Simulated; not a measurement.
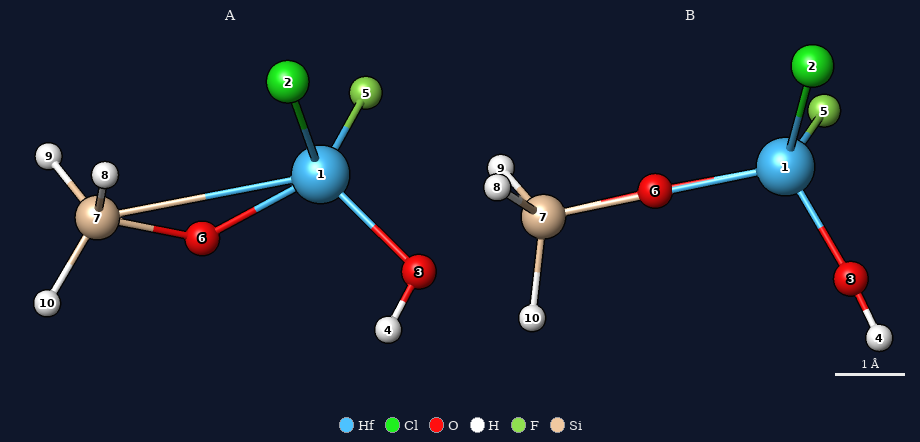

Two geometries of HfSiH$_{4}$O$_{2}$ClF, drawn at one scale. One is the start of a relaxation, the other its converged end. The picture is a ball-and-stick view, seen face on.

The calculation used RKS PBE/def2-SVP. Set-up: no spin polarisation; force threshold 0.02 eV/Å; at most 40 steps.

> Which one is relaxed?

Structure B is the relaxed one. The run prepares the start of a later molecular dynamics calculation, from a guessed geometry. The energy falls by 21.1 kcal/mol in 10 accepted moves (11 points after the start). The largest force component goes from 2.2 to 0.0085 eV/Å. The line search rejected the trial step at point 7 of the run, counted from 0. The largest move after the best rigid fit is that of H8, 1.01 Å. Largest moves by element: H 1.01 Å, O 0.98 Å, Cl 0.98 Å, F 0.26 Å, Hf 0.23 Å, Si 0.20 Å. Near-neighbour distances that change, for instance: Hf1–Si7 3.330 → 3.625 Å, Hf1–O3 2.070 → 1.917 Å, Hf1–Cl2 2.520 → 2.379 Å, Hf1–O6 2.069 → 1.945 Å. Among the angles between lasting bonds that change: Hf1–O3–H4 109.5° → 175.1°, Hf1–O6–Si7 125.0° → 177.3°. Cost: 26 s on 4 threads of Arm Neoverse V2, on a shared host, peak memory 0.2 GiB.
